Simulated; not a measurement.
Input

```
crystal:
  periodic: [false, false, false]
  atoms:
    - { symbol: O, position_ang: [-1.9954, -0.1816, 1.3499] }
    - { symbol: Si, position_ang: [-0.8346, -0.0631, 0.126] }
    - { symbol: As, position_ang: [-1.5405, -0.9055, -1.9391] }
    - { symbol: C, position_ang: [0.8761, -0.7098, 0.7029] }
    - { symbol: Si, position_ang: [1.4796, 0.9985, 0.542] }
    - { symbol: "N", position_ang: [-0.1281, 1.6012, -0.0046] }
    - { symbol: H, position_ang: [-2.7645, 0.404, 0.979] }
    - { symbol: H, position_ang: [-1.3135, -2.3636, -1.4332] }
    - { symbol: H, position_ang: [-0.0436, -0.8459, -2.4409] }
    - { symbol: H, position_ang: [1.264, -1.4217, 0.0051] }
    - { symbol: H, position_ang: [0.7613, -1.0808, 1.7762] }
    - { symbol: H, position_ang: [1.8397, 1.588, 1.8858] }
    - { symbol: H, position_ang: [2.4424, 1.1479, -0.5151] }
    - { symbol: H, position_ang: [-0.0559, 1.803, -1.0051] }
basis:
  gaussian: { orbitals: def2-SVP }
hamiltonian:
  xc: hf
relax:
  f_tol: 0.015
  max_steps: 40
output:
  orbitals: {}
```

Run with:

```sh
dft run input.yaml --threads 2 --pin off --max-ram 3072MiB --backend cpu --events-out ev --progress --plain --runs-dir out
```

The fields are those of the run's last geometry, not of the input's.

These are results of RHF/def2-SVP, not measurements.

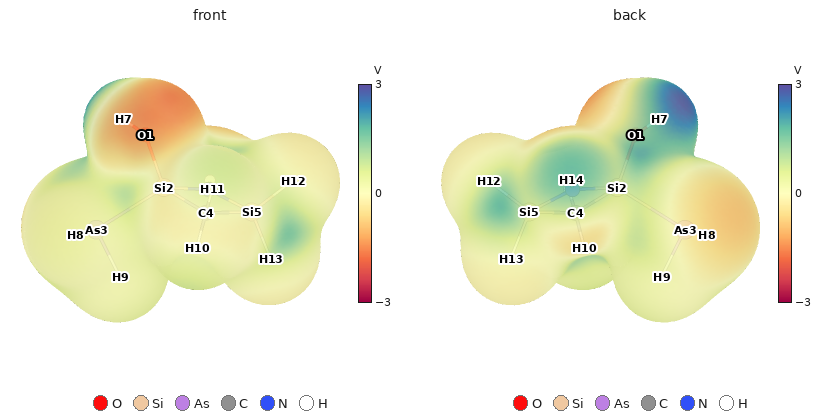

CH$_{8}$AsNOSi$_{2}$ (SMILES O[Si]1([AsH2])C[SiH2]N1). The electrostatic potential painted on the density surface at 0.002 e/bohr³, seen from the front and from behind; the colour scale runs from red (negative) to blue (positive).

Describe the electrostatic potential map.

Answer. The most negative region (about −1.6 V, or −37 kcal/mol for a unit charge) lies over O1, the most positive (about +2.7 V, or +62 kcal/mol for a unit charge) over H7. O1 is a likely acceptor of a hydrogen bond.

The run behind this (14 atoms in its input) took 49 s on 2 threads of Intel Xeon Platinum 8488C (Sapphire Rapids), with a peak memory of 0.49 GiB. The host was shared, so the time is rough. The program was a development build.
